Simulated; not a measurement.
**CH₆BNOSi (SMILES CB1O[SiH]1N): density, localisation and related maps**

```yaml
atoms:
  - { symbol: C, position_ang: [-1.3328, -1.6717, 0.3949] }
  - { symbol: B, position_ang: [-0.2775, -0.5336, 0.4813] }
  - { symbol: O, position_ang: [0.9012, -0.4184, 1.1178] }
  - { symbol: Si, position_ang: [0.6550, 1.1243, 0.2090] }
  - { symbol: N, position_ang: [1.7576, 1.4869, -1.0478] }
  - { symbol: H, position_ang: [-2.3185, -1.3125, 0.7355] }
  - { symbol: H, position_ang: [-1.0410, -2.5446, 1.0012] }
  - { symbol: H, position_ang: [-1.4704, -1.9939, -0.6511] }
  - { symbol: H, position_ang: [0.7620, 2.2275, 1.1999] }
  - { symbol: H, position_ang: [1.7898, 0.9677, -1.9178] }
  - { symbol: H, position_ang: [2.5936, 2.0431, -0.9004] }
```

These are results of RKS r2SCAN-D4/def2-SVP, not measurements.

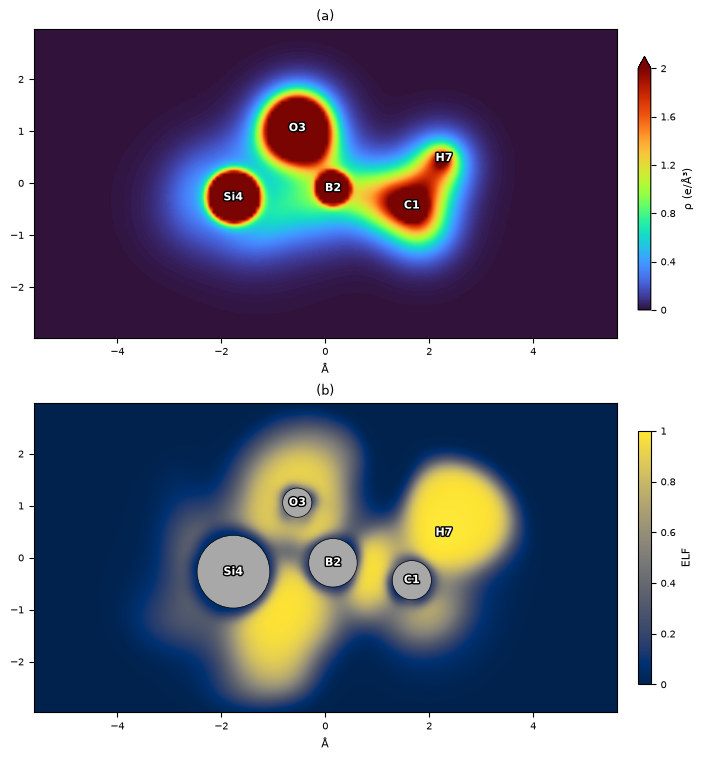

Figure 1. (a) total electron density; (b) electron localisation function on the plane of atoms B2, Si4 and O3. Grey discs cover the atomic cores in the ELF map.

Describe what can be read from this map.

Atoms in the plane: C, B, O, Si and H.
B–O (1.34 Å): the density is about 2.2 e/Å³ at the midpoint; the ELF peaks at about 0.85 between the atoms; a short, strongly polar bond.
C–B (1.55 Å): ρ at the midpoint is about 1.4 e/Å³; the ELF peaks at about 0.95 between the atoms, as expected for a covalent bond.
Si–O (1.81 Å): the density is about 0.8 e/Å³ at the midpoint; the ELF peaks at about 0.80 between the atoms; a polar covalent bond.
Si–B (1.92 Å): the density is about 0.71 e/Å³ at the midpoint; the ELF peaks at about 0.75 between the atoms.
C–H (1.10 Å): ρ at the midpoint is about 1.8 e/Å³; the ELF climbs to about 1 towards the hydrogen, as it does in any bond to H (a covalent bond by its length).
The ELF also peaks beside O3, away from the bonds: lone-pair regions.

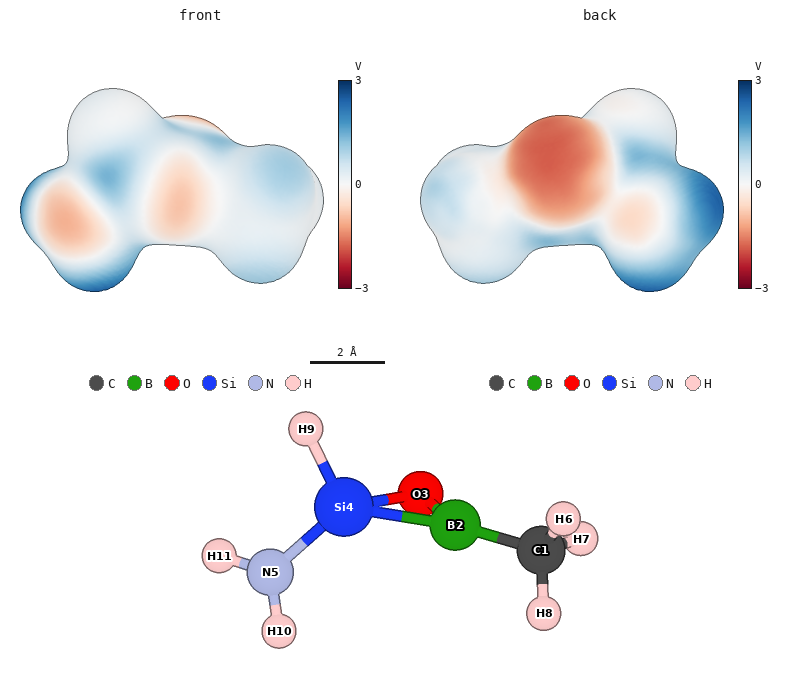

Figure 2. The molecular electrostatic potential painted on the density surface at 0.004 e/bohr³, seen from the front and from behind; the colour scale runs from red (negative) to blue (positive). The bare structure is drawn below in the same view.

Describe the electrostatic potential map.

The most negative region (about −1.8 V) lies over O3, the most positive (about +2.4 V) over H10 and H11. O3 is a likely acceptor of a hydrogen bond.

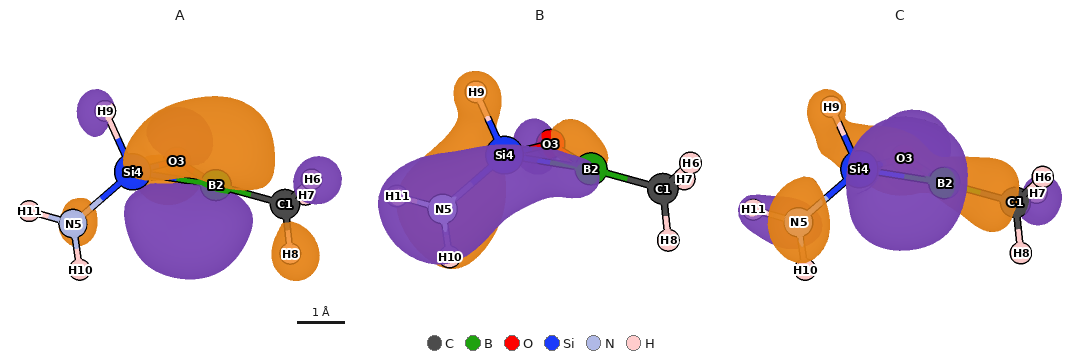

Figure 3. Three frontier orbitals at ±0.1 Å⁻³ᐟ² (orange and purple are the two phases), in no order.

Which picture is the HOMO−1, the HOMO and the LUMO?

B is the HOMO−1 (−6.79 eV). Its weight (Hirshfeld) is mainly on N5 (about 65 %) and Si4 (about 20 %). C is the HOMO (−5.39 eV). It lies mainly on Si4 (about 30 %), O3 (about 25 %), B2 (about 20 %), N5 (about 10 %) and C1 (about 5 %). A is the LUMO (−0.80 eV). Its weight (Hirshfeld) is mainly on B2 (about 40 %), O3 (about 20 %), Si4 (about 20 %) and C1 (about 5 %).

What is the HOMO–LUMO gap?

4.59 eV between the orbital energies.

Run time: the r2SCAN-D4/def2-SVP relaxation behind this (11 atoms in its input) took 35 s of wall time on 2 threads of AMD EPYC 9R14 (Zen 4), with a peak memory of 0.21 GiB. The command was `dft run input.yaml --threads 2 --pin off --max-ram 3072MiB --backend cpu --events-out ev --progress --plain --runs-dir out`. The host was shared with other jobs. The program was a development build.
